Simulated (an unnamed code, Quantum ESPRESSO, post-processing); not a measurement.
# Nb2NS2 MXene, 1 layer: capacitance across a vacuum gap, part 4 of 5

How does the Fermi level of Nb2NS2 MXene, 1 layer move as charge is added against a counter-electrode?

Quantum ESPRESSO 7.5; plane-wave DFT, LDA, GBRV ultrasoft pseudopotentials; geometry by the unnamed code with PAW datasets.

So far. Step 6 (SCF with pw.x: charge 0.0123 e): The electrode's potential over the Fermi level goes from 5.677 to 7.167 eV, the far face's from 5.677 to 5.680 eV. Step 7 (Ground state: charge 0.0246 e): The electrode's potential over the Fermi level goes from 7.167 to 8.661 eV, the far face's from 5.680 to 5.681 eV.

## Step 8: SCF with pw.x: charge 0.0493 e

File q5.in:

```
&control
  prefix = 'q5'
  outdir = './out'
  pseudo_dir = './pseudo'
  calculation = 'scf'
  tprnfor = .true.
/
&system
  ibrav = 0
  nat = 5
  ntyp = 3
  ecutwfc = 40
  ecutrho = 200
  occupations = 'smearing'
  smearing = 'fd'
  degauss = 0.004
  assume_isolated = 'esm'
  esm_bc = 'bc3'
  tot_charge = 0.0493
/
&electrons
  conv_thr = 1e-08
  mixing_beta = 0.4
  electron_maxstep = 120
  mixing_mode = 'local-TF'
  startingpot = 'file'
/
ATOMIC_SPECIES
  S   32.0600  s_lda_v1.4.uspp.F.UPF
  Nb  92.9064  nb_lda_v1.uspp.F.UPF
  N   14.0070  n_lda_v1.2.uspp.F.UPF
CELL_PARAMETERS angstrom
  3.30613838108650 0.00000000000000 -0.00000000000000
  -1.65306919054325 2.86319982644767 -0.00000000000000
  -0.00000000000000 -0.00000000000000 22.01895940740000
ATOMIC_POSITIONS crystal
  S   0.333333333333 0.666666666667 -0.079202285500
  Nb  0.666666666667 0.333333333333 -0.006387532339
  N   0.000000000000 0.000000000000 0.045415406289
  Nb  0.333333333333 0.666666666667 0.097218345042
  S   0.666666666667 0.333333333333 0.170033099209
K_POINTS automatic
  24 24 1 0 0 0
```

Launch:

```bash
cp -r out/q4.save out/q5.save
OMP_NUM_THREADS=1 mpirun -n 4 pw.x -nk 4 -in q5.in > q5.out
```

The log of the run:

```text
[banner, memory and clock lines left out]
Program PWSCF v.7.5 starts
[...]
Message from routine setup:
[...]
number of electrons       =        42.95
     number of Kohn-Sham states=           26
     kinetic-energy cutoff     =      40.0000  Ry
     charge density cutoff     =     200.0000  Ry
[...]
number of k points=    61  Fermi-Dirac smearing, width (Ry)=  0.0040
[...]
Dense  grid:    67129 G-vectors     FFT dimensions: (  30,  30, 192)
[...]
The initial density is read from file :
[...]
negative rho (up, down):  3.434E-03 0.000E+00
     Starting wfcs are   38 randomized atomic wfcs
[...]
negative rho (up, down):  3.100E-03 0.000E+00
[...]
estimated scf accuracy    <       0.23712971 Ry
[...]
negative rho (up, down):  3.327E-03 0.000E+00
[...]
estimated scf accuracy    <       0.12822879 Ry
[...]
negative rho (up, down):  4.099E-03 0.000E+00
[...]
estimated scf accuracy    <       0.01412587 Ry
[...]
negative rho (up, down):  3.580E-03 0.000E+00
[...]
estimated scf accuracy    <       0.03554847 Ry
[...]
negative rho (up, down):  3.074E-03 0.000E+00
[...]
estimated scf accuracy    <       0.01837949 Ry
[...]
negative rho (up, down):  2.952E-03 0.000E+00
[...]
estimated scf accuracy    <       0.00334415 Ry
[...]
negative rho (up, down):  2.821E-03 0.000E+00
[...]
estimated scf accuracy    <       0.04050675 Ry
[...]
negative rho (up, down):  2.575E-03 0.000E+00
[...]
estimated scf accuracy    <       0.03393460 Ry
[...]
negative rho (up, down):  2.463E-03 0.000E+00
[...]
estimated scf accuracy    <       0.02282139 Ry
[...]
negative rho (up, down):  2.280E-03 0.000E+00
[...]
estimated scf accuracy    <       0.01966402 Ry
[...]
negative rho (up, down):  2.192E-03 0.000E+00
[...]
estimated scf accuracy    <       0.01138850 Ry
[...]
negative rho (up, down):  2.063E-03 0.000E+00
[...]
estimated scf accuracy    <       0.00503842 Ry
[...]
negative rho (up, down):  2.112E-03 0.000E+00
[...]
estimated scf accuracy    <       0.00011772 Ry
[...]
negative rho (up, down):  2.051E-03 0.000E+00
[...]
estimated scf accuracy    <       0.00050364 Ry
[...]
negative rho (up, down):  2.309E-03 0.000E+00
[...]
estimated scf accuracy    <       0.00108613 Ry
[...]
negative rho (up, down):  2.538E-03 0.000E+00
[...]
estimated scf accuracy    <       0.00028388 Ry
[...]
negative rho (up, down):  2.541E-03 0.000E+00
[...]
estimated scf accuracy    <       0.00123221 Ry
[...]
negative rho (up, down):  2.538E-03 0.000E+00
[...]
estimated scf accuracy    <       0.00108485 Ry
[...]
negative rho (up, down):  2.553E-03 0.000E+00
[...]
estimated scf accuracy    <       0.00122454 Ry
[...]
negative rho (up, down):  2.521E-03 0.000E+00
[...]
estimated scf accuracy    <       0.00129368 Ry
[...]
negative rho (up, down):  3.021E-03 0.000E+00
[...]
estimated scf accuracy    <       0.00197377 Ry
[...]
negative rho (up, down):  3.237E-03 0.000E+00
[...]
estimated scf accuracy    <       0.00036275 Ry
[...]
negative rho (up, down):  3.055E-03 0.000E+00
[...]
estimated scf accuracy    <       0.00003489 Ry
[...]
negative rho (up, down):  2.951E-03 0.000E+00
[...]
estimated scf accuracy    <       0.00000999 Ry
[...]
negative rho (up, down):  2.878E-03 0.000E+00
[...]
estimated scf accuracy    <       0.00000865 Ry
[...]
negative rho (up, down):  3.087E-03 0.000E+00
[...]
estimated scf accuracy    <       0.00002570 Ry
[...]
negative rho (up, down):  3.205E-03 0.000E+00
[...]
estimated scf accuracy    <       0.00001541 Ry
[...]
negative rho (up, down):  3.408E-03 0.000E+00
[...]
estimated scf accuracy    <       0.00000887 Ry
[...]
negative rho (up, down):  3.422E-03 0.000E+00
[...]
estimated scf accuracy    <       0.00001039 Ry
[...]
negative rho (up, down):  3.446E-03 0.000E+00
[...]
estimated scf accuracy    <       0.00000161 Ry
[...]
negative rho (up, down):  3.461E-03 0.000E+00
[...]
estimated scf accuracy    <       0.00007780 Ry
[...]
negative rho (up, down):  3.457E-03 0.000E+00
[...]
estimated scf accuracy    <       0.00000215 Ry
[...]
negative rho (up, down):  3.484E-03 0.000E+00
[...]
estimated scf accuracy    <       0.00000377 Ry
[...]
negative rho (up, down):  3.509E-03 0.000E+00
[...]
estimated scf accuracy    <       0.00000035 Ry
[...]
negative rho (up, down):  3.491E-03 0.000E+00
[...]
estimated scf accuracy    <       0.00000005 Ry
[...]
negative rho (up, down):  3.483E-03 0.000E+00
[...]
estimated scf accuracy    <       0.00000015 Ry
[...]
negative rho (up, down):  3.477E-03 0.000E+00
[...]
estimated scf accuracy    <       0.00000001 Ry
[...]
negative rho (up, down):  3.477E-03 0.000E+00
[...]
the Fermi energy is   -11.6760 ev
!    total energy              =    -304.91506688 Ry
     estimated scf accuracy    <          9.5E-09 Ry
     smearing contrib. (-TS)   =      -0.00124395 Ry
     internal energy E=F+TS    =    -304.91382293 Ry
[...]
one-electron contribution =  -23381.32427606 Ry
     hartree contribution      =   11672.21050423 Ry
     xc contribution           =     -58.79689799 Ry
     ewald contribution        =   11462.99684689 Ry
     convergence has been achieved in  38 iterations
     negative rho (up, down):  3.477E-03 0.000E+00
[...]
Total force =     0.031449     Total SCF correction =     0.000540
[...]
```

Numbers from this step:

| Property | Result |
| --- | --- |
| Fermi energy | -11.68 eV |
| vacuum line at the lower end of the cell, over the Fermi level | 5.688 eV |
| slope of the potential above | 0.9430 eV/Å |
| vacuum line at the upper end of the cell, over the Fermi level | 11.68 eV |

The electrode's potential over the Fermi level goes from 8.661 to 11.676 eV, the far face's from 5.681 to 5.688 eV.

Gauss's law asks for a slope of 180.95 q/A = 0.942 eV/Å in the gap; the run gives 0.943.

Each curve counts from the Fermi level of its own run.

The potential energy (potential at -0.0246 e) oscillates, so the rows of the table below give means over windows of 2.41 Å about each position, cut where the curve ends. Its maxima inside the range that stand out by 2 % of the span (Å: eV): -1.0: -5.30, 0.7: -9.84, 1.4: -9.81, 3.1: -5.41, 5.6: 5.11. Its minima: -1.7: -12.4, -0.1: -26.1, 1.0: -11.5, 2.2: -26.0, 3.7: -12.4.

The runs together. Potential energy against z; means over each step:

| z (Å) | potential at -0.0246 e (eV) | potential at -0.0123 e (eV) | potential at 0 e (eV) | potential at 0.0123 e (eV) | potential at 0.0246 e (eV) | potential at 0.0493 e (eV) |
| --- | --- | --- | --- | --- | --- | --- |
| -9.80 | 5.68 | 5.67 | 5.68 | 5.68 | 5.68 | 5.69 |
| -7.39 | 5.68 | 5.67 | 5.68 | 5.68 | 5.68 | 5.69 |
| -4.98 | 5.67 | 5.66 | 5.67 | 5.67 | 5.67 | 5.68 |
| -2.57 | -1.21 | -1.21 | -1.21 | -1.20 | -1.20 | -1.20 |
| -0.16 | -14.2 | -14.2 | -14.2 | -14.2 | -14.2 | -14.2 |
| 2.25 | -14.2 | -14.2 | -14.2 | -14.2 | -14.2 | -14.1 |
| 4.66 | -0.904 | -0.811 | -0.712 | -0.612 | -0.512 | -0.304 |
| 7.07 | 4.56 | 5.11 | 5.67 | 6.23 | 6.80 | 7.95 |
| 9.48 | 3.44 | 4.55 | 5.68 | 6.81 | 7.94 | 10.2 |

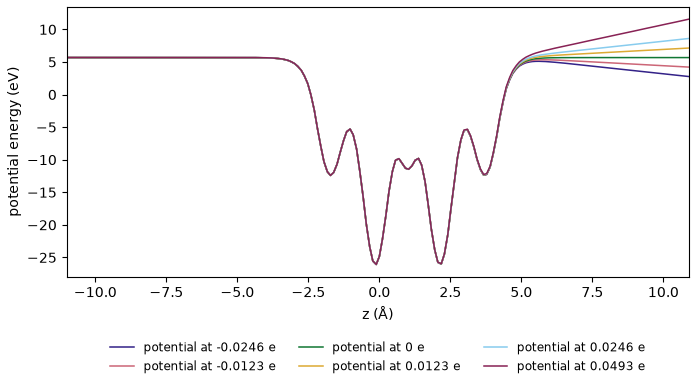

Potential energy, plotted against z.

## Step 9: Potential against charge, and the capacitance

Numbers from this step:

```
mean capacitance (straight-line fit) : 1.396 μF/cm²
effective gap ε₀/C                   : 6.343 Å
```

The electrode's potential less the Fermi level by charge of the slab:

| charge of the slab (1e13 e/cm²) | electrode's potential less the Fermi level (eV) |
| --- | --- |
| -2.60 | 2.72 |
| -1.30 | 4.19 |
| 0.00 | 5.68 |
| 1.30 | 7.17 |
| 2.60 | 8.66 |
| 5.21 | 11.7 |

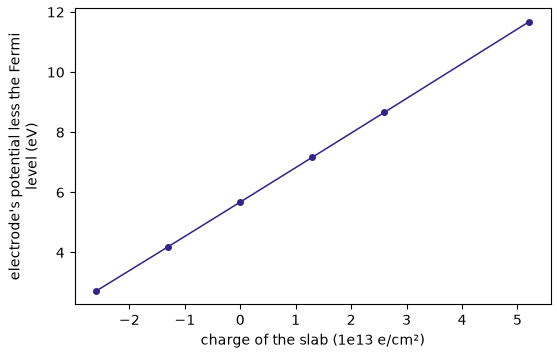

Electrode's potential less the Fermi level, plotted against charge of the slab.

The differential capacitance by charge of the slab:

| charge of the slab (1e13 e/cm²) | differential capacitance (μF/cm²) |
| --- | --- |
| -1.95 | 1.41 |
| -0.65 | 1.40 |
| 0.65 | 1.40 |
| 1.95 | 1.39 |
| 3.90 | 1.39 |

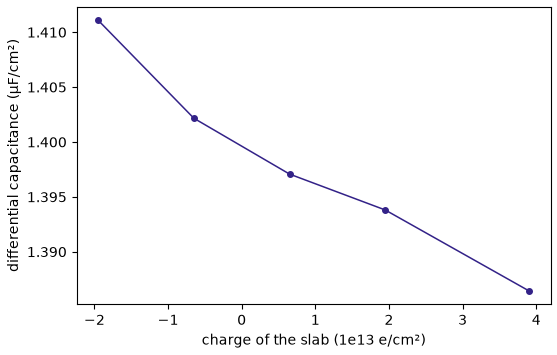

Differential capacitance, plotted against charge of the slab.

## Step 10: Ground state: between two electrodes with a field of 0.002 Ry/bohr

bc2 puts electrodes at both ends of the cell; esm_efield times the cell length sets the bias between them, and the slab stays neutral.

File bc2.in:

```
&control
  prefix = 'bc2'
  outdir = './out'
  pseudo_dir = './pseudo'
  calculation = 'scf'
  tprnfor = .true.
/
&system
  ibrav = 0
  nat = 5
  ntyp = 3
  ecutwfc = 40
  ecutrho = 200
  occupations = 'smearing'
  smearing = 'fd'
  degauss = 0.004
  assume_isolated = 'esm'
  esm_bc = 'bc2'
  esm_efield = 0.002
/
&electrons
  conv_thr = 1e-07
  mixing_beta = 0.4
  electron_maxstep = 120
  mixing_mode = 'local-TF'
/
ATOMIC_SPECIES
  S   32.0600  s_lda_v1.4.uspp.F.UPF
  Nb  92.9064  nb_lda_v1.uspp.F.UPF
  N   14.0070  n_lda_v1.2.uspp.F.UPF
CELL_PARAMETERS angstrom
  3.30613838108650 0.00000000000000 -0.00000000000000
  -1.65306919054325 2.86319982644767 -0.00000000000000
  -0.00000000000000 -0.00000000000000 22.01895940740000
ATOMIC_POSITIONS crystal
  S   0.333333333333 0.666666666667 -0.124617692354
  Nb  0.666666666667 0.333333333333 -0.051802939193
  N   0.000000000000 0.000000000000 -0.000000000566
  Nb  0.333333333333 0.666666666667 0.051802938187
  S   0.666666666667 0.333333333333 0.124617692354
K_POINTS automatic
  24 24 1 0 0 0
```

Launch:

```bash
OMP_NUM_THREADS=1 mpirun -n 4 pw.x -nk 4 -in bc2.in > bc2.out
```

The log of the run:

```text
[banner, memory and clock lines left out]
Program PWSCF v.7.5 starts
[citation notice left out]

[...]
Message from routine setup:
[...]
bravais-lattice index     =            0
     lattice parameter (alat)  =       6.2477  a.u.
     unit-cell volume          =    1406.5853 (a.u.)^3
     number of atoms/cell      =            5
     number of atomic types    =            3
     number of electrons       =        43.00
     number of Kohn-Sham states=           26
     kinetic-energy cutoff     =      40.0000  Ry
     charge density cutoff     =     200.0000  Ry
     scf convergence threshold =      1.0E-07
     mixing beta               =       0.4000
     number of iterations used =            8  local-TF  mixing
     Exchange-correlation= SLA  PZ   NOGX NOGC
                           (   1   1   0   0   0   0   0)

     Effective Screening Medium Method
     Boundary Conditions: Metal-Slab-Metal
     total charge in unit cell        =   0.0000
     field strength                   =   0.0020 Ry/a.u.
     grid points for fit at edges     =        4

[...]
PseudoPot. # 1 for S  read from file:
     ./pseudo/s_lda_v1.4.uspp.F.UPF
     Pseudo is Ultrasoft + core correction, Zval =  6.0
     Generated by new atomic code, or converted to UPF format
     Using radial grid of  907 points,  6 beta functions with:
                l(1) =   0
                l(2) =   0
                l(3) =   1
                l(4) =   1
                l(5) =   2
                l(6) =   2
     Q(r) pseudized with  8 coefficients,  rinner =    1.300   1.300   1.300
                                                       1.300   1.300

     PseudoPot. # 2 for Nb read from file:
     ./pseudo/nb_lda_v1.uspp.F.UPF
     Pseudo is Ultrasoft + core correction, Zval = 13.0
     Generated by new atomic code, or converted to UPF format
     Using radial grid of  887 points,  6 beta functions with:
                l(1) =   0
                l(2) =   0
                l(3) =   1
                l(4) =   1
                l(5) =   2
                l(6) =   2
     Q(r) pseudized with  6 coefficients,  rinner =    1.000   1.000   1.000
                                                       1.000   1.000

     PseudoPot. # 3 for N  read from file:
     ./pseudo/n_lda_v1.2.uspp.F.UPF
     Pseudo is Ultrasoft + core correction, Zval =  5.0
     Generated by new atomic code, or converted to UPF format
     Using radial grid of  729 points,  4 beta functions with:
                l(1) =   0
                l(2) =   0
                l(3) =   1
                l(4) =   1
     Q(r) pseudized with  8 coefficients,  rinner =    0.900   0.900   0.900

     atomic species   valence    mass     pseudopotential
     S                 6.00    32.06000     S ( 1.00)
     Nb               13.00    92.90640     Nb( 1.00)
     N                 5.00    14.00700     N ( 1.00)

      6 Sym. Ops. (no inversion) found

[...]
number of k points=    61  Fermi-Dirac smearing, width (Ry)=  0.0040
[...]
Dense  grid:    67129 G-vectors     FFT dimensions: (  30,  30, 192)

     Smooth grid:    48167 G-vectors     FFT dimensions: (  25,  25, 180)

     Initial potential from superposition of free atoms

     starting charge      42.9956, renormalised to      43.0000

     negative rho (up, down):  3.125E-03 0.000E+00
     Starting wfcs are   38 randomized atomic wfcs

     Self-consistent Calculation

     iteration #  1     ecut=    40.00 Ry     beta= 0.40
     Davidson diagonalization with overlap
     ethr =  1.00E-02,  avg # of iterations =  1.0

     negative rho (up, down):  4.006E-03 0.000E+00

     total energy              =    -304.73835970 Ry
     estimated scf accuracy    <       1.50197908 Ry

     iteration #  2     ecut=    40.00 Ry     beta= 0.40
[...]
negative rho (up, down):  9.063E-03 0.000E+00

[...]
total energy              =    -304.45012034 Ry
     estimated scf accuracy    <       0.71941310 Ry

     iteration #  3     ecut=    40.00 Ry     beta= 0.40
[...]
negative rho (up, down):  5.336E-03 0.000E+00

[...]
total energy              =    -304.68268221 Ry
     estimated scf accuracy    <       0.44398844 Ry

     iteration #  4     ecut=    40.00 Ry     beta= 0.40
[...]
negative rho (up, down):  6.515E-03 0.000E+00

[...]
total energy              =    -304.84548819 Ry
     estimated scf accuracy    <       0.29193336 Ry

     iteration #  5     ecut=    40.00 Ry     beta= 0.40
[...]
negative rho (up, down):  5.709E-03 0.000E+00

[...]
total energy              =    -304.89251169 Ry
     estimated scf accuracy    <       0.02017164 Ry

     iteration #  6     ecut=    40.00 Ry     beta= 0.40
[...]
c_bands:  1 eigenvalues not converged
     c_bands:  5 eigenvalues not converged
     c_bands:  2 eigenvalues not converged
     c_bands:  1 eigenvalues not converged
[...]
negative rho (up, down):  7.883E-03 0.000E+00

[...]
total energy              =    -304.97698183 Ry
     estimated scf accuracy    <       0.16018819 Ry

[...]
iteration # 41     ecut=    40.00 Ry     beta= 0.40
[...]
negative rho (up, down):  3.419E-03 0.000E+00

[...]
total energy              =    -304.94619331 Ry
     estimated scf accuracy    <       0.00000038 Ry

     iteration # 42     ecut=    40.00 Ry     beta= 0.40
[...]
negative rho (up, down):  3.422E-03 0.000E+00

[...]
total energy              =    -304.94619063 Ry
     estimated scf accuracy    <       0.00000018 Ry

     iteration # 43     ecut=    40.00 Ry     beta= 0.40
[...]
negative rho (up, down):  3.419E-03 0.000E+00

[...]
total energy              =    -304.94619146 Ry
     estimated scf accuracy    <       0.00000023 Ry

     iteration # 44     ecut=    40.00 Ry     beta= 0.40
[...]
negative rho (up, down):  3.381E-03 0.000E+00

[...]
End of self-consistent calculation

          k = 0.0000 0.0000 0.0000 (  6023 PWs)   bands (ev):

   -60.9389 -60.8285 -37.3903 -36.9141 -36.9141 -36.8064 -36.8064 -36.7675
   -21.1176 -18.5515 -18.2124 -12.4128 -11.3840 -11.3840  -9.1423  -7.5827
    -7.4713  -7.4713  -6.4753  -6.4753  -5.8522  -5.8522  -5.3909  -4.3379
    -3.9930  -3.9929

          k = 0.0000 0.0481 0.0000 (  6039 PWs)   bands (ev):

   -60.9378 -60.8282 -37.3881 -36.9263 -36.9172 -36.8126 -36.8066 -36.7639
   -21.1017 -18.5351 -18.2116 -12.3810 -11.4076 -11.3720  -9.0887  -7.8977
    -7.4596  -7.2421  -6.6321  -6.6023  -5.8817  -5.7311  -5.3264  -4.2664
    -3.9935  -3.9707

[...]
the Fermi energy is    -5.1087 ev

!    total energy              =    -304.94620445 Ry
     estimated scf accuracy    <       0.00000004 Ry
     smearing contrib. (-TS)   =      -0.00121503 Ry
     internal energy E=F+TS    =    -304.94498942 Ry

     The total energy is F=E-TS. E is the sum of the following terms:
     one-electron contribution =  -11695.98154025 Ry
     hartree contribution      =    5839.85768810 Ry
     xc contribution           =     -58.82882863 Ry
     ewald contribution        =    5610.00769135 Ry

     convergence has been achieved in  44 iterations

     negative rho (up, down):  3.381E-03 0.000E+00

     Forces acting on atoms (cartesian axes, Ry/au):

     atom    1 type  1   force =     0.00000000   -0.00000000    0.02063855
     atom    2 type  2   force =     0.00000000    0.00000000    0.00981713
     atom    3 type  3   force =     0.00000000   -0.00000000    0.00000722
     atom    4 type  2   force =     0.00000000    0.00000000   -0.01022194
     atom    5 type  1   force =     0.00000000    0.00000000   -0.02029420

     Total force =     0.032228     Total SCF correction =     0.000922

[...]
```

Numbers from this step:

* Fermi energy: -5.109 eV
* slope of the potential below: -0.07715 eV/Å
* vacuum line at the lower end of the cell, over the Fermi level: 6.241 eV
* slope of the potential above: -0.07712 eV/Å
* vacuum line at the upper end of the cell, over the Fermi level: 5.109 eV

The potential energy, planar mean oscillates, so the rows of the table below give means over windows of 2 Å about each position, cut where the curve ends. Its maxima inside the range that stand out by 2 % of the span (Å: eV): -2.1: -5.29, -0.3: -9.78, 0.3: -9.79, 2.1: -5.30. Its minima: -2.8: -12.4, -1.1: -26.1, 0.0: -11.5, 1.1: -26.1, 2.8: -12.4.

Electrostatic potential energy of an electron; zero at the Fermi level. Table of potential energy, planar mean by z; means over each step:

| z (Å) | potential energy, planar mean (eV) |
| --- | --- |
| -10 | 6.16 |
| -8 | 6.01 |
| -6 | 5.85 |
| -4 | 2.69 |
| -2 | -13.3 |
| 0 | -14.3 |
| 2 | -13.3 |
| 4 | 2.60 |
| 6 | 5.49 |
| 8 | 5.34 |
| 10 | 5.19 |

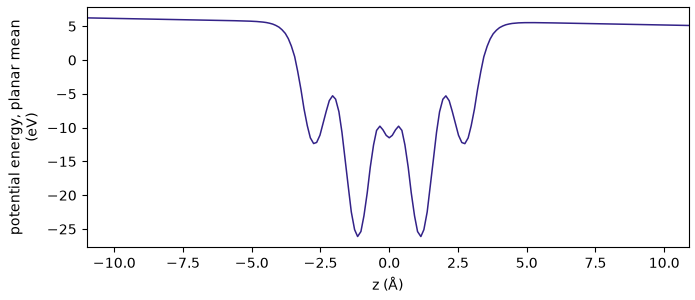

Potential energy, planar mean against z.

The set field of 0.051 V/Å over 22.0 Å is a bias of 1.13 V; the two ends of the cell differ by 1.13 eV. The slope in the vacuum is 0.077 eV/Å in size, more than the set field, because the slab carries little of the drop.

(Continued in part 5 of 5.)

[Logs are printed without paths, hosts, clocks, repeated set-up lines and the standing remarks that a program may print on its own settings, such as how far it seeks lower states.]

[Hosts, paths, dates, database ids (printed as entryN), source tags and the programs' standing remarks are cut or masked in the printed files.]

[Maps of the electrostatic potential energy from the unnamed code leave out the sawtooth potential of an applied field or a dipole correction, so their vacuum need not be flat; planar profiles and work functions include it.]
